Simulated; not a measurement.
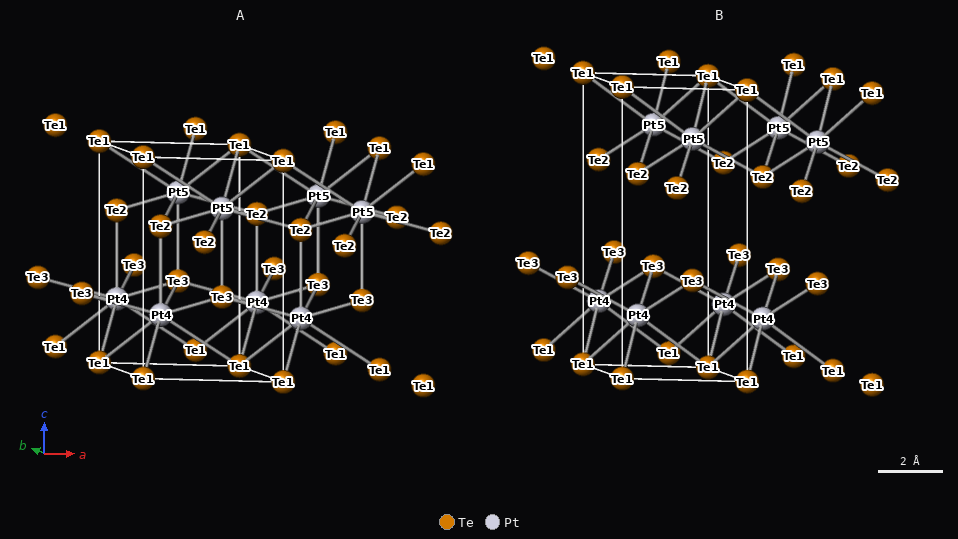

Two geometries of a crystal of Te3Pt2 (built on the A-type sesquioxide_164 type) (coarse preliminary run), drawn at one scale. One is the start of a relaxation, the other its converged end. The picture is a ball-and-stick view of the cell of the calculation, repeated 2 × 2 × 1 with one cell outlined, seen slightly off an axis.

Level of theory: DFT PBE, scalar-relativistic, plane waves, PAW. Settings: plane-wave cutoff 420 eV; k-point mesh 6 × 6 × 4; occupations gaussian; smearing width 0.1 eV; no spin polarisation; cell and atoms relaxed; force threshold 0.04 eV/Å; at most 70 steps.

Which one is relaxed?

Structure B is the relaxed one. Case: A-type sesquioxide type (P-3m1, No. 164). The largest moves relative to the cell, 0.53 Å, are those of Pt4 and Pt5. Pt4 goes along −c. Largest moves by element: Pt 0.53 Å, Te 0.26 Å. Cell: a = b 4.501 → 4.014 Å (−10.8 %), c 7.003 → 9.222 Å (+31.7 %). Volume +4.8 %. Near-neighbour distances that change, for instance: Te2–Pt4 2.801 → 4.478 Å, Te2–Te3 3.298 → 3.943 Å, Te1–Pt4 3.114 → 2.891 Å, Te2–Pt5 2.710 → 2.651 Å. Bonds break: Te2–Pt4 (2.80 → 4.48 Å), Te3–Pt5 (2.80 → 4.48 Å). Among the angles between lasting bonds that change: Pt5–Te2–Pt5 112.3° → 98.4°, Te2–Pt5–Te2 112.3° → 98.4°, Te1–Pt5–Te2 75.9° → 86.6°. The space group stays P-3m1 (No. 164). Over 14 accepted moves (16 points after the start) the energy falls by 195 meV per atom. Largest force component: 0.96 eV/Å at the start, 0.0028 eV/Å at the end. The pressure goes from −0.18 to 0.01 GPa. At 2 points the geometry stayed and the basis and grid were re-selected for the new cell (energy shift of 15.6 meV per atom at most each time).

Cost: the PBE cell relaxation behind this (5 atoms in its input) needed 2.8 min on one thread (processor not recorded). The program was a development build.
